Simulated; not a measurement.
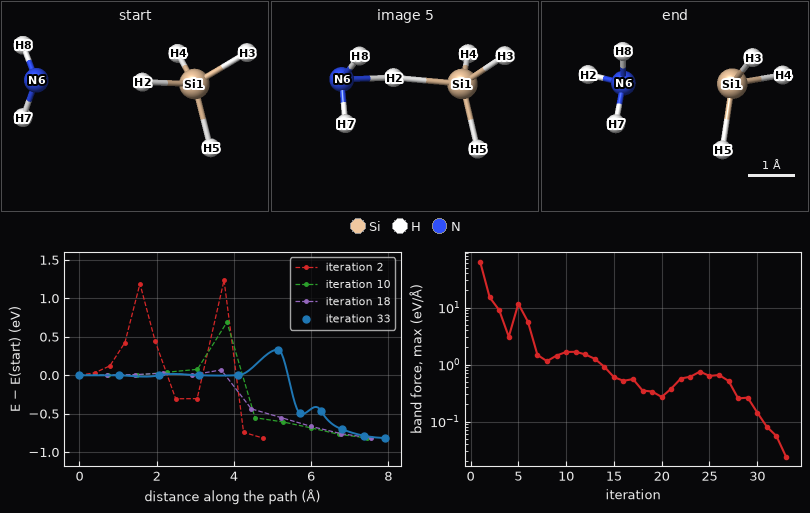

NEB run on SiNH6 (multiplicity 2), made up at the start of SiH$_{4}$ and NH2. Images are numbered from 0 (start) to 10 (end). The plot follows the band through its iterations. A ball-and-stick model, seen at a tilt.

Method: UKS BHLYP-D4/def2-SVP. Settings: 9 movable images; climbing image; force threshold 0.03 eV/Å; iteration limit 56; starting path through a guess of the saddle point.

> Did the band converge, and can the barrier be trusted?

The run is converged, with reservations. The band converged in 33 iterations. The largest component of the band force went from 64 to 0.024 eV/Å. The climbing image converged on the top of the path. Its vibrational analysis gives one imaginary mode (1426i cm⁻¹), as a transition state must have. The first iteration put the highest image at 10.90 eV. The highest point, image 5, lies 0.33 eV above the start and 1.15 eV above the end; the end is at −0.81 eV relative to the start.

Limits of the set-up: the start holds two separate molecules, 2.6 Å apart at their closest, whose relative position is a soft coordinate.

Wall times: BHLYP-D4/def2-SVP vibrational analysis, 55 s; BHLYP-D4/def2-SVP path search (8 atoms), 9.6 min. They ran on one thread of Arm Neoverse V2. The times give a sense of scale, and aren't a controlled comparison. The hosts were shared with other jobs. The program was a development build.
